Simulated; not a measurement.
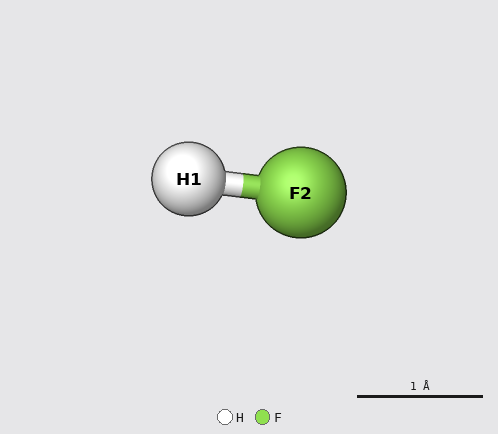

The atoms are numbered. The geometry was computed by an optimisation with PBE0-D4/def2-TZVP.

Give the bond lengths.

```tsv
bond	length (Å)
H1–F2	0.920
```

Time and hardware: the PBE0-D4/def2-TZVP relaxation behind this (2 atoms in its input) took 1.7 s on 4 threads of Intel Xeon at 2.5 GHz. The host was shared, so the time is rough. The program was a development build.
